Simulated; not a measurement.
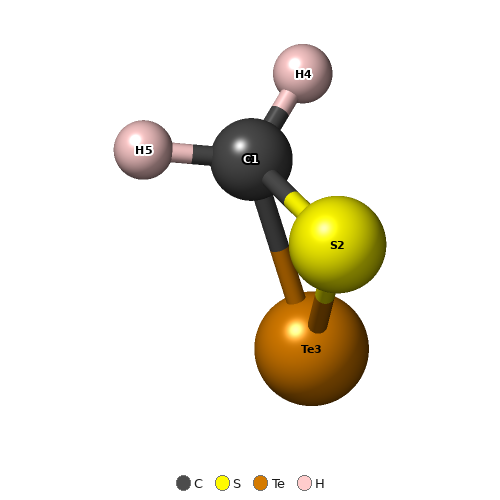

The system is CH₂STe (SMILES C1S[Te]1) with the probe HF; the picture shows it without the atoms that are moved over the map. The probe is moved over a plane parallel to the molecule's main plane, 3.24 Å above it. The first coordinate is: x of the probe's F atom; the second: y of the probe's F atom. Nothing is relaxed (molecule and probe rigid, the probe upright with F nearest the plane). Grid: 11 × 11 points. Energies: kJ/mol, counted from molecule and probe far apart, each relaxed in its own basis (no counterpoise correction). The calculation used RKS PBE-D4/def2-SVPD.

Range: x of the probe's F atom from −2.80 to 2.80 Å; y of the probe's F atom from −2.80 to 2.80 Å.

**What will the energy surface look like?**

The lowest grid point is at x of the probe's F atom = 0.56 Å, y of the probe's F atom = 2.24 Å, −8.4 kJ/mol from molecule and probe far apart, each relaxed in its own basis (no counterpoise correction). No other kind of well shows on this grid. The highest grid point, x of the probe's F atom = −1.68 Å, y of the probe's F atom = −0.56 Å, lies 12.4 kJ/mol above the lowest. Fitted over the points near the minimum, the curvatures are about 0.034 and 0.04 eV/Å² along the soft and the stiff direction.

```
y of the probe's F atom ↓, x of the probe's F atom →  −2.80  −2.24  −1.68  −1.12  −0.56  0.00  0.56  1.12  1.68  2.24  2.80
                                                2.80   −2.4   −2.9   −3.7   −4.8   −6.0  −7.0  −7.6  −7.2  −6.1  −4.7  −3.3
                                                2.24   −2.7   −3.2   −4.0   −5.2   −6.6  −7.7  −8.4  −8.1  −6.9  −5.3  −3.7
                                                1.68   −2.7   −2.8   −3.3   −4.6   −6.1  −7.4  −8.1  −7.9  −6.9  −5.4  −3.8
                                                1.12   −2.0   −1.4   −1.4   −2.7   −4.6  −6.1  −6.8  −6.7  −6.0  −4.9  −3.6
                                                0.56   −0.9    0.7    1.3    0.2   −2.1  −4.1  −5.0  −4.9  −4.4  −3.7  −2.8
                                                0.00    0.0    2.3    3.6    2.8    0.5  −1.7  −2.8  −2.8  −2.5  −2.2  −1.9
                                               −0.56    0.1    2.5    4.0    3.7    1.9   0.1  −0.7  −0.7  −0.7  −0.9  −1.1
                                               −1.12   −0.5    1.3    2.6    2.6    1.7   0.8   0.5   0.5   0.3  −0.2  −0.7
                                               −1.68   −1.3   −0.3    0.5    0.7    0.5   0.4   0.6   0.7   0.5   0.0  −0.5
                                               −2.24   −1.7   −1.2   −0.9   −0.7   −0.5  −0.2   0.1   0.2   0.1  −0.2  −0.4
                                               −2.80   −1.6   −1.4   −1.3   −1.1   −0.9  −0.7  −0.4  −0.3  −0.3  −0.3  −0.3
```

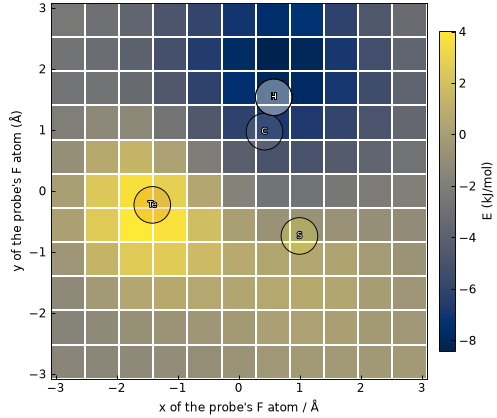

In the figure: one coloured cell a grid point, labelled circles for the molecule's atoms, projected on the plane.

Each point was launched as `dft run input.yaml --threads 1 --pin off --max-ram 2560MiB --backend cpu --events-out ev --progress --plain --runs-dir out`. The whole map (121 points run) took 12 min on 1 thread of Arm Neoverse V1 (shared host).
